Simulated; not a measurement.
# Photoemission of the MXene Cr3C2 with Cl ends

What would XPS and angle-resolved spectra of the MXene Cr3C2 with Cl ends look like?

Method: DFT, PBE, plane-wave PAW, default files, scalar-relativistic.

### Step 1. The starting structure

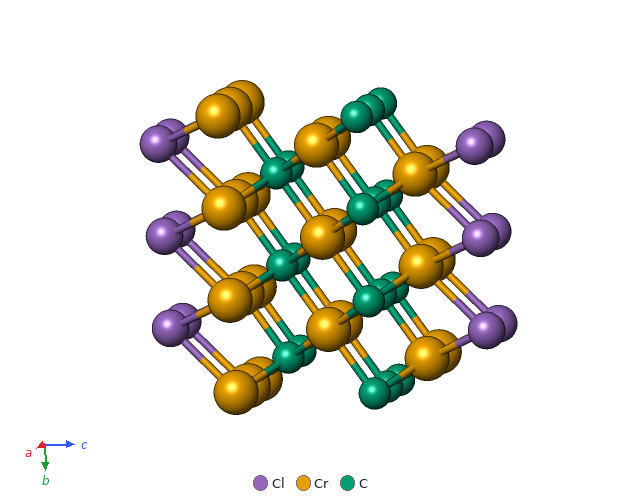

The cell as given, from the side, with the c axis across the page (chlorine purple, chromium orange, carbon teal). 2×3×1 cells are drawn. Some periodic images of atoms are drawn too.

The cell holds 7 atoms: 2 Cl, 3 Cr and 2 C. Cell: a = 2.850 Å, b = 2.850 Å, c = 23.200 Å, α = 90.0°, β = 90.0°, γ = 120.0°. It derives from Cr3C2. How the cell was made: MXene sheet; termination: Cl; lattice typed at the start. Regions: L1, 1 atom (1 Cl); L2, 1 atom (1 Cr); L3, 1 atom (1 C); in, 2 atoms (1 Cr and 1 C); rest, 2 atoms (1 Cr and 1 Cl). Vacuum lies along c.

As a file:

```cif
data_structure
_symmetry_space_group_name_H-M 'P 1'
_symmetry_Int_Tables_number 1
_cell_length_a 2.8500
_cell_length_b 2.8500
_cell_length_c 23.2000
_cell_angle_alpha 90.000
_cell_angle_beta 90.000
_cell_angle_gamma 120.000
_cell_volume 163.20
loop_
_atom_site_label
_atom_site_type_symbol
_atom_site_fract_x
_atom_site_fract_y
_atom_site_fract_z
_atom_site_occupancy
Cl1 Cl 0.66667 0.33333 0.67672 1
Cr2 Cr 0.33333 0.66667 0.60345 1
C3 C 0.00000 0.00000 0.55172 1
Cr4 Cr 0.66667 0.33333 0.50000 1
C5 C 0.33333 0.66667 0.44828 1
Cr6 Cr 0.00000 0.00000 0.39655 1
Cl7 Cl 0.66667 0.33333 0.32328 1
```

### Step 2. Relaxation

Levels and vacuum steps follow bond lengths, so the atoms are relaxed first.

File input.yaml:

```yaml
crystal:
  lattice:
    - [2.85, 0.0, 0.0]
    - [-1.425, 2.4681724008, 0.0]
    - [0.0, 0.0, 23.2]
  atoms:
    - { symbol: Cl, position: [0.666666667, 0.333333333, 0.676724138] }
    - { symbol: Cr, position: [0.333333333, 0.666666667, 0.603448276], spin: 3.0 }
    - { symbol: C, position: [0.0, 0.0, 0.551724138] }
    - { symbol: Cr, position: [0.666666667, 0.333333333, 0.5], spin: 3.0 }
    - { symbol: C, position: [0.333333333, 0.666666667, 0.448275862] }
    - { symbol: Cr, position: [0.0, 0.0, 0.396551724], spin: 3.0 }
    - { symbol: Cl, position: [0.666666667, 0.333333333, 0.323275862] }
magnetization:
  spin_polarized: true
kpoints:
  mp_grid: { grid: [12, 12, 1] }
scf:
  occupations: { method: fermi_dirac, width: 0.05 }
  n_extra_bands: 8
hamiltonian:
  xc: pbe
  pseudopotentials: { kind: paw }
output:
  forces: true
  write_potential: true
  volumetric_format: []
relax:
  f_tol: 0.03
  max_steps: 45
  cell: { fix: [c, alpha, beta] }
```

On the command line:

```bash
$ dft run input.yaml --threads 4 --pin off --max-ram 12288MiB --backend cpu --events-out ev --progress --plain --runs-dir out
```

Numbers of over 12 decimals in the logs are rounded to 6 here.

Log:

```text
Warning: the band count 40 (scf.n_extra_bands) hosts the net moment |M| = 9.0000 μB (N_el = 64) but caps the reachable moment at 2·n_bands − N_el = 16.0000 μB, below the 44 bands that the automatic rule leaves for it — a moment growing past the seed, or the majority channel's smearing tail, pins there with fewer empty majority states than that count leaves; raise or omit scf.n_extra_bands unless the cap is intended
scf.n_extra_bands = 8 over 32 filled bands (N_el = 64.0): the run solves 40 bands
Engine: dft, aarch64-unknown-linux-gnu
Pseudopotentials: kind: paw
Pseudopotential: Cl, paw, valence charge 7, recommended cutoff 420 eV (normal), Cl.paw
Pseudopotential: Cr, paw, valence charge 14, recommended cutoff 420 eV (normal), Cr.paw
Pseudopotential: C, paw, valence charge 4, recommended cutoff 420 eV (normal), C.paw
Functional definition: PBE
  parameter kappa = 0.804
  parameter beta = 0.066725
  exchange = pbe_x(kappa = kappa, mu = beta*pi^2/3)
  correlation = pbe_c(beta = beta)
Crystal: 7 atoms, lattice volume = 163.196 Å³
Basis set: ecut = 420 eV, 3197 PW (Γ), exchange–correlation on 40×40×320 points (8 copies of the dense FFT grid, shifted against one another)
Bands: 40, of which v1, the nominal top of the filled ones, is band 32 counted from 1 (31 counted from 0)
Symmetry: 12 space group operations
Space group: P-3m1 (ITA 164), of the structure as read, at distance tolerance 5.5e-5 Å
Magnetic group: BNS 164.85 (UNI 1315), of the structure as read, at distance tolerance 5.5e-5 Å
k-points: 19 of 144
Non-local potential: Cl, projectors of the file, l = 0: 2, l = 1: 2, l = 2: 2
Non-local potential: Cr, projectors of the file, l = 0: 3, l = 1: 2, l = 2: 3, l = 3: 1
Non-local potential: C, projectors of the file, l = 0: 2, l = 1: 2, l = 2: 1
PAW form: soft (Blöchl's): semilocal exchange-correlation on the pseudo side does not see the compensation charge
PAW one-centre angular grid: Cl, 110 points (default); XC on 64 Gauss nodes
PAW one-centre angular grid: Cr, 590 points (default); XC on 64 Gauss nodes
PAW one-centre angular grid: C, 110 points (default); XC on 64 Gauss nodes
Initial density: superposition of atomic densities (neutral atoms: chi_scale 0, normalization atom)
Starting moments: Σ|m| = 9 μB on 3 of 7 sites
Initial wavefunctions: pseudopotential atomic-orbital guess
Functional: x = pbe(κ = 0.804, μ = 0.219515), c = pbe(β = 0.066725)
SCF iter   1: F=—  HF=-12805.397530 eV  |F-HF|=—  |Δ(HF+E_count)|=         —  Δρ=1.03e-1 (↑1.03e-1 ↓6.56e-2)  dr2=6.38e1  dr2_m=1.53e0  M=5.993 μB ∫|m|=6.286 μB  β_m=0.30  ethr=3.10e-3  ⟨swp⟩=9.2  Hψ=8055  notcnv=0
Mixer restart at iter 1: flushing history
preconditioner: auto → LDOS  [metal: Δε(μ)=0.023 eV  Ē_g=8.893 eV  σ=0.050 eV  W_gap=0.11  n_scr=16 (ndim 8)  ℏωp=18.4 eV  f_vac=0.514  D(μ)=6.78/eV (n_scr^D=62)]
spin=Collinear: LDOS preconditioning applied to the charge; magnetization (m = ρ↑ − ρ↓) channel mixes plain (no charge-response kernel on spin).
SCF iter   2: F=—  HF=-12797.543629 eV  |F-HF|=—  |Δ(HF+E_count)|=    7.85e0  Δρ=5.44e-2 (↑5.44e-2 ↓4.27e-2)  dr2=2.26e1  dr2_m=4.37e-1  M=6.124 μB ∫|m|=6.557 μB  β_m=0.49  ethr=3.10e-3  ⟨swp⟩=3.3  Hψ=3621  notcnv=0  defer=33
SCF iter   3: F=—  HF=-12794.163399 eV  |F-HF|=—  |Δ(HF+E_count)|=    3.38e0  Δρ=8.23e-3 (↑8.08e-3 ↓8.23e-3)  dr2=9.11e-2  dr2_m=4.60e-2  M=6.128 μB ∫|m|=6.730 μB  β_m=0.57  ethr=3.10e-3  ⟨swp⟩=3.5  Hψ=3912  notcnv=0  defer=43
SCF iter   4: F=—  HF=-12794.312992 eV  |F-HF|=—  |Δ(HF+E_count)|=         —  Δρ=1.74e-2 (↑1.74e-2 ↓1.02e-2)  dr2=1.29e-1  dr2_m=2.78e-1  M=5.590 μB ∫|m|=6.171 μB  β_m=0.57  ethr=1.42e-4  ⟨swp⟩=3.1  Hψ=3904  notcnv=0  defer=37
SCF iter   5: F=—  HF=-12794.297991 eV  |F-HF|=—  |Δ(HF+E_count)|=   1.50e-2  Δρ=7.39e-3 (↑7.39e-3 ↓5.96e-3)  dr2=1.02e-2  dr2_m=6.57e-2  M=5.560 μB ∫|m|=6.127 μB  β_m=0.79  ethr=1.42e-4  ⟨swp⟩=2.6  Hψ=2710  notcnv=0  defer=37
SCF iter   6: F=—  HF=-12794.302182 eV  |F-HF|=—  |Δ(HF+E_count)|=   4.19e-3  Δρ=4.36e-3 (↑4.36e-3 ↓2.48e-3)  dr2=1.14e-2  dr2_m=1.63e-2  M=5.488 μB ∫|m|=6.025 μB  β_m=0.80  ethr=1.60e-5  ⟨swp⟩=3.0  Hψ=3481  notcnv=0  defer=36
SCF iter   7: F=—  HF=-12794.299359 eV  |F-HF|=—  |Δ(HF+E_count)|=   2.82e-3  Δρ=1.05e-3 (↑1.05e-3 ↓9.00e-4)  dr2=4.81e-4  dr2_m=1.32e-3  M=5.403 μB ∫|m|=5.916 μB  β_m=0.76  ethr=1.60e-5  ⟨swp⟩=2.7  Hψ=2957  notcnv=0  defer=30
SCF iter   8: F=—  HF=-12794.299355 eV  |F-HF|=—  |Δ(HF+E_count)|=   3.98e-6  Δρ=3.96e-4 (↑3.96e-4 ↓3.81e-4)  dr2=2.45e-4  dr2_m=2.06e-4  M=5.383 μB ∫|m|=5.887 μB  β_m=0.88  ethr=7.52e-7  ⟨swp⟩=3.1  Hψ=3159  notcnv=0  defer=30
SCF iter   9: F=—  HF=-12794.299404 eV  |F-HF|=—  |Δ(HF+E_count)|=   4.90e-5  Δρ=2.85e-4 (↑2.85e-4 ↓1.28e-4)  dr2=1.05e-4  dr2_m=5.86e-5  M=5.361 μB ∫|m|=5.856 μB  β_m=0.86  ethr=3.82e-7  ⟨swp⟩=2.2  Hψ=2594  notcnv=0  defer=30
SCF iter  10: F=—  HF=-12794.299392 eV  |F-HF|=—  |Δ(HF+E_count)|=   1.23e-5  Δρ=7.26e-5 (↑7.26e-5 ↓5.52e-5)  dr2=1.16e-5  dr2_m=4.71e-6  M=5.363 μB ∫|m|=5.860 μB  β_m=0.83  ethr=1.64e-7  ⟨swp⟩=2.4  Hψ=2317  notcnv=0  defer=30
SCF iter  11: F=—  HF=-12794.299401 eV  |F-HF|=—  |Δ(HF+E_count)|=   9.11e-6  Δρ=3.48e-5 (↑3.48e-5 ↓2.16e-5)  dr2=1.03e-6  dr2_m=1.00e-6  M=5.367 μB ∫|m|=5.865 μB  β_m=0.77  ethr=1.82e-8  ⟨swp⟩=3.5  Hψ=3583  notcnv=0  defer=30
SCF iter  12: F=—  HF=-12794.299401 eV  |F-HF|=—  |Δ(HF+E_count)|=   2.35e-7  Δρ=2.03e-5 (↑2.03e-5 ↓9.54e-6)  dr2=2.63e-7  dr2_m=3.06e-7  M=5.367 μB ∫|m|=5.864 μB  β_m=0.88  ethr=1.61e-9  ⟨swp⟩=2.2  Hψ=2290  notcnv=0  defer=30
SCF iter  13: F=—  HF=-12794.299400 eV  |F-HF|=—  |Δ(HF+E_count)|=   4.45e-8  Δρ=3.53e-6 (↑3.53e-6 ↓2.53e-6)  dr2=2.34e-8  dr2_m=1.06e-8  M=5.367 μB ∫|m|=5.864 μB  β_m=0.81  ethr=4.11e-10  ⟨swp⟩=2.5  Hψ=2899  notcnv=0  defer=30
SCF iter  14: F=-12794.299400 eV  HF=-12794.299400 eV  |F-HF|=1.76e-9  |Δ(HF+E_count)|=   4.69e-9  Δρ=1.07e-6 (↑1.07e-6 ↓3.88e-7)  dr2=2.19e-9  dr2_m=5.56e-10  M=5.367 μB ∫|m|=5.864 μB  ethr=3.66e-11  ⟨swp⟩=6.9  Hψ=10820  notcnv=0
SCF 1 converged in 14 iterations: F = -12794.299400 eV  dr2 = 2.19e-9
  greatest PAW one-centre occupation: 1.000 electrons in one spin orbital (limit 2), on the Cr atom at site 3 (counted from 0), in its partial waves of l = 0
relax step   1: F+E_penalty+E_count = -12794.29940047 eV  Δ(F+E_penalty+E_count) = +0.000e0 eV  max|allowed force component| = 1.803e0 eV/Å  Δτ_max = 0.0000 Å  P = +7.730 GPa  Ω = 163.196 Å³  fix = [c, alpha, beta]  reactions: c -1.717 GPa  (14 SCF iters, dr2 threshold 1.00e-7 eV, accepted)
Crystal: 7 atoms, lattice volume = 179.482 Å³
[...]
relax step   7: F+E_penalty+E_count = -12796.15512477 eV  Δ(F+E_penalty+E_count) = -5.914e-2 eV  max|allowed force component| = 2.188e-2 eV/Å  Δτ_max = 0.0000 Å  P = +0.378 GPa  Ω = 193.398 Å³  fix = [c, alpha, beta]  reactions: c -0.067 GPa  stress off target by 6.00e-1 GPa on what of the cell is left free  SCF on the basis re-selected at this cell (its energy is not comparable with the rows above)  (12 SCF iters)
[...]
relax step   8: F+E_penalty+E_count = -12796.15740426 eV  Δ(F+E_penalty+E_count) = -2.279e-3 eV  max|allowed force component| = 1.644e-2 eV/Å  Δτ_max = 0.0096 Å  P = +0.003 GPa  Ω = 194.821 Å³  energy of the carried Pulay correction = -6.981e-4 eV  fix = [c, alpha, beta]  reactions: c -0.049 GPa  (9 SCF iters, dr2 threshold 7.00e-7 eV, accepted)
iter 1 solved again at ethr=2.24e-7 eV; its pass at ethr=3.10e-3 eV (dr2=1.43e-4 eV) is discarded
SCF iter   1: F=—  HF=-12796.157114 eV  |F-HF|=—  |Δ(HF+E_count)|=         —  Δρ=5.82e-5 (↑5.82e-5 ↓4.03e-5)  dr2=9.41e-7  dr2_m=2.15e-7  M=5.044 μB ∫|m|=5.760 μB  β_m=0.65  ethr=2.24e-7  ⟨swp⟩=4.2  Hψ=13028  notcnv=0
preconditioner: auto → LDOS  [metal: Δε(μ)=0.003 eV  Ē_g=7.242 eV  σ=0.050 eV  W_gap=0.02  n_scr=12 (ndim 8)  ℏωp=16.8 eV  f_vac=0.553  D(μ)=4.25/eV (n_scr^D=14)]
spin=Collinear: LDOS preconditioning applied to the charge; magnetization (m = ρ↑ − ρ↓) channel mixes plain (no charge-response kernel on spin).
SCF iter   2: F=—  HF=-12796.157845 eV  |F-HF|=—  |Δ(HF+E_count)|=   7.32e-4  Δρ=2.08e-5 (↑2.08e-5 ↓1.42e-5)  dr2=1.20e-7  dr2_m=2.95e-8  M=5.044 μB ∫|m|=5.760 μB  β_m=0.57  ethr=1.47e-9  ⟨swp⟩=3.2  Hψ=3389  notcnv=0
SCF iter   3: F=—  HF=-12796.158015 eV  |F-HF|=—  |Δ(HF+E_count)|=   1.70e-4  Δρ=8.51e-6 (↑8.51e-6 ↓5.94e-6)  dr2=4.71e-8  dr2_m=4.75e-9  M=5.044 μB ∫|m|=5.760 μB  β_m=0.57  ethr=1.88e-10  ⟨swp⟩=3.2  Hψ=3258  notcnv=0
SCF iter   4: F=—  HF=-12796.158080 eV  |F-HF|=—  |Δ(HF+E_count)|=   6.53e-5  Δρ=5.17e-7 (↑4.44e-7 ↓5.17e-7)  dr2=7.69e-10  dr2_m=1.79e-10  M=5.044 μB ∫|m|=5.760 μB  β_m=0.67  ethr=7.36e-11  ⟨swp⟩=3.1  Hψ=2580  notcnv=0
SCF iter   5: F=—  HF=-12796.158070 eV  |F-HF|=—  |Δ(HF+E_count)|=   1.01e-5  Δρ=2.72e-7 (↑2.72e-7 ↓2.64e-7)  dr2=3.57e-10  dr2_m=8.18e-11  M=5.044 μB ∫|m|=5.760 μB  β_m=0.64  ethr=1.20e-12  ⟨swp⟩=4.3  Hψ=4068  notcnv=0
SCF iter   6: F=—  HF=-12796.158070 eV  |F-HF|=—  |Δ(HF+E_count)|=   1.06e-7  Δρ=1.87e-7 (↑1.49e-7 ↓1.87e-7)  dr2=6.32e-11  dr2_m=3.76e-11  M=5.044 μB ∫|m|=5.760 μB  β_m=0.82  ethr=1.00e-12  ⟨swp⟩=2.4  Hψ=2326  notcnv=0
SCF iter   7: F=-12796.158070 eV  HF=-12796.158070 eV  |F-HF|=8.88e-9  |Δ(HF+E_count)|=   1.64e-8  Δρ=1.36e-7 (↑1.36e-7 ↓5.00e-8)  dr2=4.51e-11  dr2_m=9.87e-12  M=5.044 μB ∫|m|=5.760 μB  ethr=1.00e-12  ⟨swp⟩=6.1  Hψ=8057  notcnv=0
SCF 9 converged in 7 iterations: F = -12796.158070 eV  dr2 = 4.51e-11
relax step   9: F+E_penalty+E_count = -12796.15807050 eV  Δ(F+E_penalty+E_count) = -6.662e-4 eV  max|allowed force component| = 1.646e-2 eV/Å  Δτ_max = 0.0000 Å  P = +0.001 GPa  Ω = 194.821 Å³  fix = [c, alpha, beta]  reactions: c -0.053 GPa  stress off target by 2.81e-2 GPa on what of the cell is left free  SCF on the basis re-selected at this cell (its energy is not comparable with the rows above)  (7 SCF iters)
basis re-selected at this cell: Δ(F+E_penalty+E_count) = -6.662e-4 eV, ΔP = -0.002 GPa vs the last step (what re-selecting the basis moved, of the pressure what is left beyond the Pulay correction that the steps carried, after the strain that the cell walked since its last selection, with what the two solves' SCF thresholds leave and, on support functions, any second-order correction that the steps lacked; it is no m [...]
WARN: The output density's exchange-correlation potential varies sharply where the density is thin. Do not read a vacuum level from v_tot or v_xc, or from such a field of the output density. On a cell that repeats whose density bears no net charge and no dipole along the vacuum's axis use v_es (v_loc + v_h of the components); under efield.dipole_correction with no amplitude use v_es + v_field, which holds any externa [...]
an SCF from ferrimagnetic starting moments (0.00, 3.00, 0.00, -3.00, 0.00, 3.00, 0.00 Bohr magnetons, atom by atom) was not made, so that it is not known whether that order lies lower: the deck asks for what bars it, or types moments that do (magnetization.spin_polarized, in the input reference, names some of the keys), or the run goes by scf.lower_state_search: light, the default, which as a rule tries one only behi [...]
SCF converged after 7 iterations
Magnetization: 5.0444 μB (34.5222 up, 29.4778 down)
Absolute magnetization: 5.7649 μB (∫|ρ↑−ρ↓|, with the PAW one-centre terms)
Spin contamination: 0.1847 ħ² per cell (⟨S²⟩ above its minimum at these occupations)
Per-site moments (μB) at R_I (Å): [(0.048011, 1.019864), (1.825508, 0.823409), (-0.140443, 0.823409), (0.774816, 0.881970), (-0.140443, 0.823409), (1.825508, 0.823409), (0.048011, 1.019864)]
Free energy (F): -12796.158070 eV
Harris-Foulkes:  -12796.158070 eV  (|F-HF|=8.88e-9)
Internal energy: -12796.124869 eV  (E = F + TS)
E sigma→0 (E₀):  -12796.141470 eV
Entropy (-TS):   -0.033201 eV (-4.743 meV/atom)
Fermi energy:    2.487223 eV
--- Per-component energies (eV) ---
  E_band       = -1265.873128
  E_kinetic    = 1528.644698
  E_local      = -79517.845356  (includes V_loc(G=0)·N_el)
  E_nonlocal   = 349.752832
  E_hartree    = 38998.741760
  E_xc         = -729.864305
  E_vxc        = -898.472197  (∫ρ·V_xc dr)
  E_paw        = -5102.753265  (= ΣΔE_a)
  E_vpaw       = -725.437415  (= ΣTr[D̂ρ^β])
  E_aug_tail   = 0.001317  (compensation charges beyond the density's cutoff)
  E_ewald      = 31677.197451
  E_smearing   = -0.033201  (= −TS)
  E_closure    = 0.000000  (closes the sum)
  Σ components = -12796.158070   (vs F -12796.158070, Δ=0.00e0)
--- Forces (eV/Å), atoms counted from 1 ---
  atom   1  Cl    -0.00000000    -0.00000000    -0.01583348
  atom   2  Cr     0.00000000     0.00000000     0.01645800
  atom   3  C     -0.00000000    -0.00000000    -0.00586559
  atom   4  Cr     0.00000000     0.00000000     0.00000000
  atom   5  C      0.00000000     0.00000000     0.00586559
  atom   6  Cr     0.00000000    -0.00000000    -0.01645800
  atom   7  Cl     0.00000000     0.00000000     0.01583348
  max |Σ_I F_I| component: 9.25e-17 eV/Å
--- Stress (GPa, compression-positive) ---
        0.028078       0.000000       0.000000
        0.000000       0.028078      -0.000000
        0.000000      -0.000000      -0.053165
  P = ⅓ Tr σ = 0.0010 GPa (0.010 kbar)
--- Band table (eV; the first three rows and the last of 38) ---
  k-point 0 ↑: bands = [... 28 lower, 0.9381, 0.9381, 1.3680, 1.6150, 1.6150, 2.3529, 2.3529, 2.8454, ... 4 higher]
  k-point 1 ↑: bands = [... 28 lower, 0.6497, 0.9508, 1.5101, 1.6522, 1.7644, 2.2415, 2.3401, 2.8426, ... 4 higher]
  k-point 2 ↑: bands = [... 28 lower, 0.2687, 1.0661, 1.5701, 1.8183, 1.9430, 2.0746, 2.3578, 2.9347, ... 4 higher]
  k-point 18 ↓: bands = [... 28 lower, 2.6983, 2.7068, 2.7068, 3.7074, 3.9811, 3.9811, 4.2878, 4.6228, ... 4 higher]
--- Relaxed structure (7 steps of the walk, 7 accepted, 2 SCFs on fresh bases) ---
  F+E_penalty+E_count = -12796.15807050 eV   max|allowed force component| = 1.646e-2 eV/Å   (the final SCF, on the basis selected at the relaxed cell)
  cell:  # Å, volume = 194.8206 Å³
    - [3.113925, 0.0, 0]
    - [-1.556962, 2.696738, 0]
    - [0, 0, 23.2]
  atoms:
    - { symbol: Cl, position: [0.666667, 0.333333, 0.660428] }
    - { symbol: Cr, position: [0.333333, 0.666667, 0.587272] }
    - { symbol: C, position: [1.2084060123489913e-17, -2.9077269684870345e-17, 0.549883] }
    - { symbol: Cr, position: [0.666667, 0.333333, 0.5] }
    - { symbol: C, position: [0.333333, 0.666667, 0.450117] }
    - { symbol: Cr, position: [1.2084060123489907e-17, -2.907726968487036e-17, 0.412728] }
    - { symbol: Cl, position: [0.666667, 0.333333, 0.339572] }
```

Wall time 1.7 min (4 threads of Arm Neoverse N1, shared host); peak memory 0.76 GiB; 6.5 min of CPU time.

Step by step:

| step | energy less that of the first step (eV) | largest force component (eV/Å) | pressure (GPa) | volume (Å³) |
| --- | --- | --- | --- | --- |
| 1 | 0.0000 | 1.8029 | 7.73 | 163.20 |
| 2 | -1.2174 | 1.7351 | 2.39 | 179.48 |
| 3 | -1.7562 | 0.7063 | -0.64 | 193.50 |
| 4 | -1.7903 | 0.2105 | -0.46 | 194.74 |
| 5 | -1.7939 | 0.1379 | 0.48 | 192.20 |
| 6 | -1.7966 | 0.0161 | -0.08 | 193.40 |
| 7* | -1.8557 | 0.0219 | 0.38 | 193.40 |
| 8 | -1.8580 | 0.0164 | 0.00 | 194.82 |
| 9* | -1.8587 | 0.0165 | 0.00 | 194.82 |

Relaxation steps marked * repeat the geometry before them on a plane-wave basis chosen anew for their cell, so energy and pressure can jump there.

The run keeps the 12 symmetry operations that it works with, so distortions that break them were not tested.

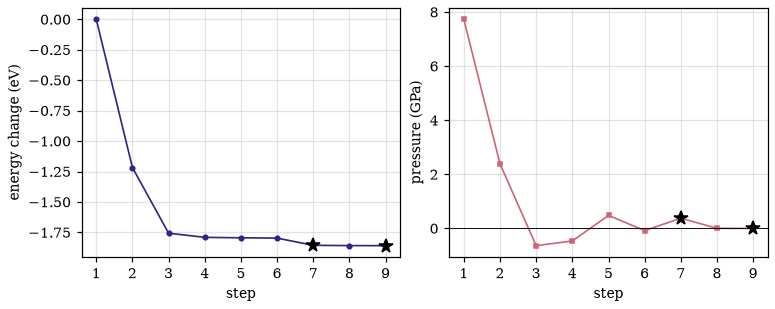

Energy and pressure along the relaxation. Stars mark steps on a basis chosen anew.

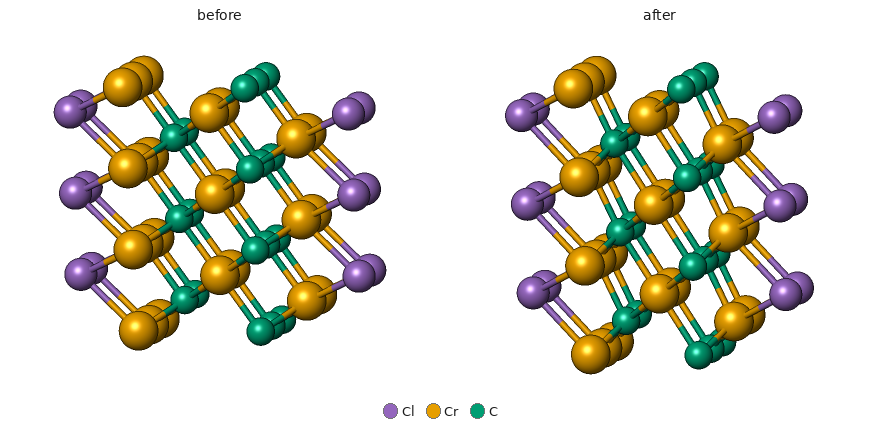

The structure before and after the relaxation, drawn at the same scale.

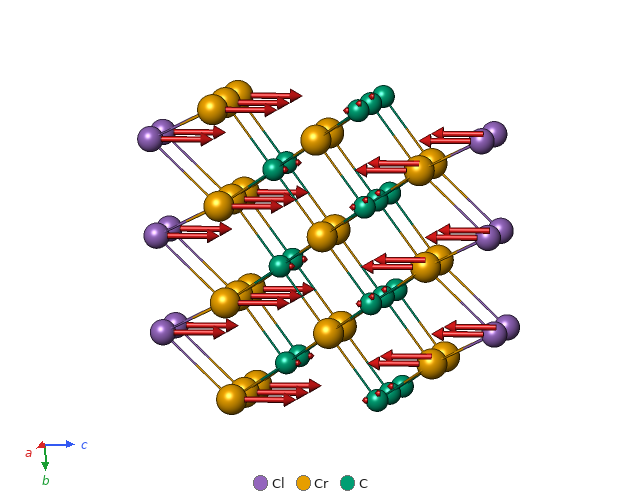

Displacements in the relaxation, exaggerated, measured against the changing cell; the longest in the cell stands for 0.38 Å. 2×3×1 cells are drawn. Some periodic images of atoms are drawn too.

| cell as run | before | after | change |
| --- | --- | --- | --- |
| a (Å) | 2.850 | 3.114 | +9.3 % |
| b (Å) | 2.850 | 3.114 | +9.3 % |

The atoms that moved most (Å, along periodic axes as changes of fractional coordinates times the final cell, across vacuum about the mean position):

| atom | dx | dy | dz | length |
| --- | --- | --- | --- | --- |
| Cl7 | 0.000 | 0.000 | 0.378 | 0.378 |
| Cl1 | 0.000 | 0.000 | -0.378 | 0.378 |
| Cr2 | 0.000 | 0.000 | -0.375 | 0.375 |
| Cr6 | 0.000 | 0.000 | 0.375 | 0.375 |
| C5 | 0.000 | 0.000 | 0.043 | 0.043 |
| C3 | 0.000 | 0.000 | -0.043 | 0.043 |

Final coordinates:

```cif
data_structure
_symmetry_space_group_name_H-M 'P 1'
_symmetry_Int_Tables_number 1
_cell_length_a 3.1139
_cell_length_b 3.1139
_cell_length_c 23.2000
_cell_angle_alpha 90.000
_cell_angle_beta 90.000
_cell_angle_gamma 120.000
_cell_volume 194.82
loop_
_atom_site_label
_atom_site_type_symbol
_atom_site_fract_x
_atom_site_fract_y
_atom_site_fract_z
_atom_site_occupancy
Cl1 Cl 0.66667 0.33333 0.66043 1
Cr2 Cr 0.33333 0.66667 0.58727 1
C3 C 0.00000 0.00000 0.54988 1
Cr4 Cr 0.66667 0.33333 0.50000 1
C5 C 0.33333 0.66667 0.45012 1
Cr6 Cr 0.00000 0.00000 0.41273 1
Cl7 Cl 0.66667 0.33333 0.33957 1
```

Numbers from this step:

- free energy: -12796.1581 eV
- energy at zero smearing: -12796.1415 eV
- smearing term TS: 0.03320 eV
- Fermi energy: 2.487 eV
- magnetization: 5.044 μB
- absolute magnetization: 5.765 μB
- site moments: 0.04801, 1.826, -0.1404, 0.7748, -0.1404, 1.826, 0.04801 μB
- symmetry operations: 12
- pressure: 9.97e-4 GPa
- work function, upper face: 5.347 eV
- work function, lower face: 5.347 eV

The relaxation ends with a largest force component of 0.016 eV/Å.

(Part 1 of 3 ends here.)

[Logs are printed without paths, hosts, clocks, repeated set-up lines and the standing remarks that a program may print on its own settings, such as how far it seeks lower states.]

[Hosts, paths, dates, database ids (printed as entryN), source tags and the programs' standing remarks are cut or masked in the printed files.]

[Maps of the electrostatic potential energy from the program leave out the sawtooth potential of an applied field or a dipole correction, so their vacuum need not be flat; work functions include it.]
